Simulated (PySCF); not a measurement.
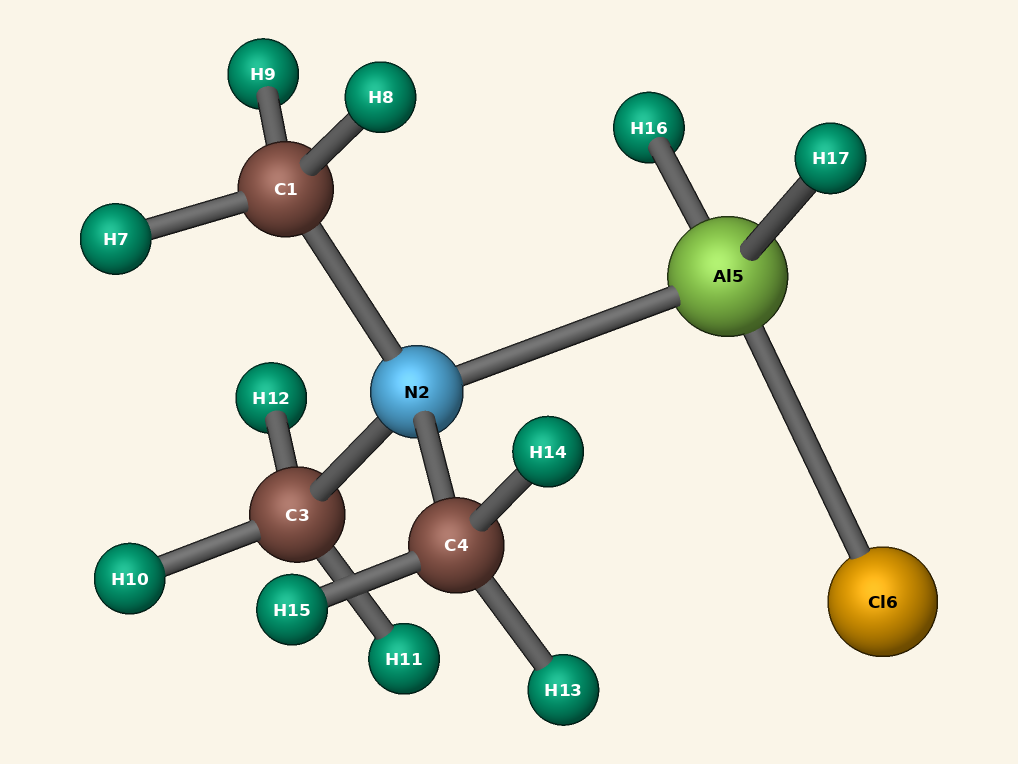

The questions are on isotropic NMR shieldings of the H atoms. The computed structure is the end point of a PBE0-D3(BJ)/def2-SVP optimisation. No frequency run is at hand to confirm it as a minimum. Level of theory: GIAO KT2/pcSseg-1 NMR shielding, non-relativistic, gas phase (PySCF 2.14.0).

List the isotropic NMR shieldings of the H atoms.

```csv
atom,σ (ppm)
H7,29.21
H8,28.58
H9,28.58
H10,29.46
H11,27.85
H12,28.77
H13,27.83
H14,28.78
H15,29.46
H16,26.95
H17,26.96
```

Cost: the KT2/pcSseg-1 NMR shielding run behind this (17 atoms in its input) took 30 s on one thread (processor not recorded).
